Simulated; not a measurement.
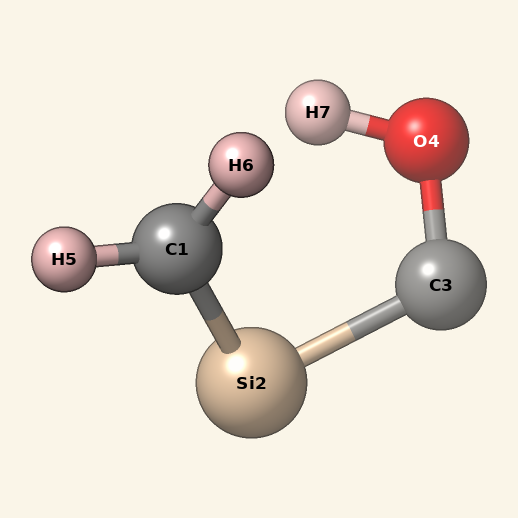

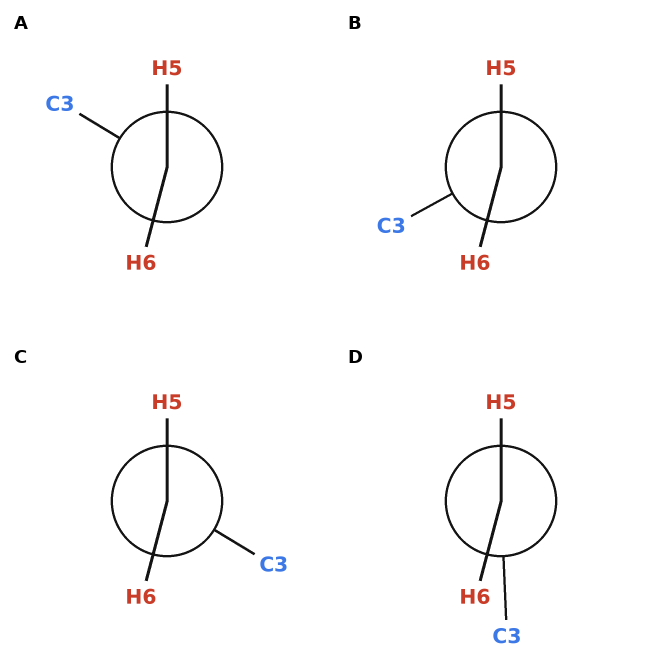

Distant atoms are faded towards the background colour. Bonds that would overlap in a projection are set slightly apart. The species has charge −1 and is a spin singlet. Computed geometry: PBE-D4/def2-SVPD optimisation. No frequency run is at hand to confirm it as a minimum.

Q: Which Newman projection shows the view along C1–Si2, with C1 in front?

A: D. The torsion angle H5–C1–Si2–C3 is −179°, antiperiplanar (anti).

Time and hardware: the run behind this (7 atoms in its input) took 26 s (wall time) on 2 threads of Arm Neoverse V2. The host was shared with other jobs. The program was a development build.
